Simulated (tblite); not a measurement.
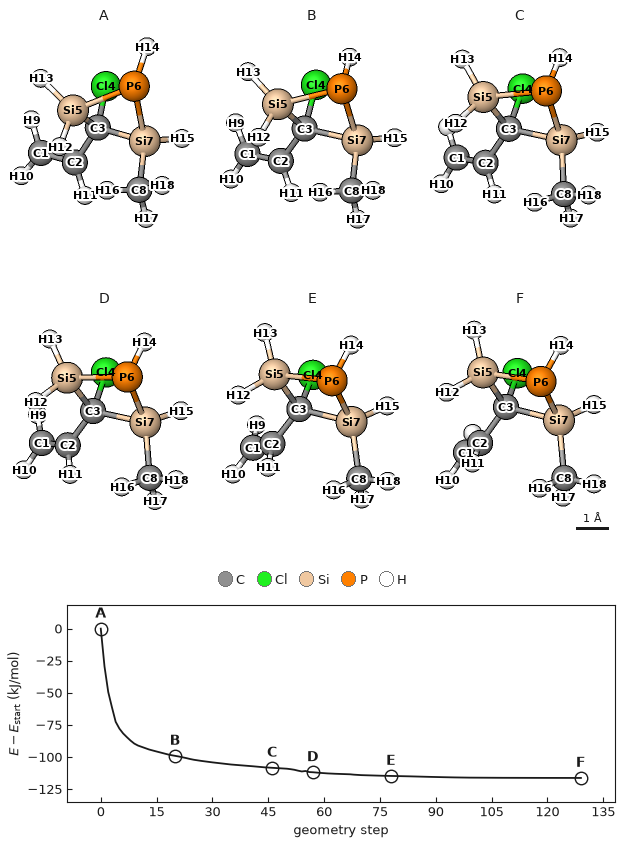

Frames of a relaxation of C₄H₁₀ClPSi₂, marked on the history of the run. Style: ball-and-stick. Shown from a free direction.

Level of theory: GFN2-xTB geometry optimisation, gas phase in tblite 0.8.0. 

Describe the path.

Answer. Over 129 geometry steps the energy falls by 116.2 kJ/mol. The largest move after the best rigid fit is that of H11, 1.57 Å. By element the largest moves are H 1.57 Å, P 0.77 Å, Si 0.70 Å, C 0.62 Å, Cl 0.19 Å. Near-neighbour distances that change, for instance: Si5–Si7 2.566 → 2.918 Å, C3–Si7 1.845 → 1.955 Å, C3–Si5 1.866 → 1.947 Å, P6–H14 1.453 → 1.382 Å. Bond angles that change, for instance: Si5–P6–H14 114.5° → 95.6°, Si7–P6–H14 113.2° → 95.5°, C1–C2–C3 117.4° → 128.1°. Among other motions, torsion angles change about C2–C3 by about 50°, C3–Si7 by about 30°, C3–Si5 by about 30°. Cost: 2.7 s on 1 thread of Arm Neoverse N1, with other jobs on the host. From step 0 to 20: H12 moves most (0.43 Å), energy −99.0 kJ/mol. From step 20 to 46: H12 moves most (0.57 Å), energy −9.28 kJ/mol. From step 46 to 57: H11 moves most (0.42 Å), energy −3.49 kJ/mol. From step 57 to 78: H11 moves most (0.53 Å), energy −2.86 kJ/mol. From step 78 to 129: H9 moves most (0.39 Å), energy −1.57 kJ/mol.

```tsv
step	E − E(0), kJ/mol
0	0.00
1	-29.45
2	-49.31
3	-61.24
4	-72.53
5	-77.82
6	-81.57
7	-84.45
8	-87.16
9	-89.49
10	-91.02
16	-96.41
23	-100.80
29	-103.78
35	-105.78
41	-107.19
48	-108.65
54	-111.19
60	-112.53
66	-113.26
73	-114.34
79	-114.74
85	-115.14
91	-115.59
98	-115.97
104	-116.08
110	-116.16
116	-116.19
123	-116.22
129	-116.24
```
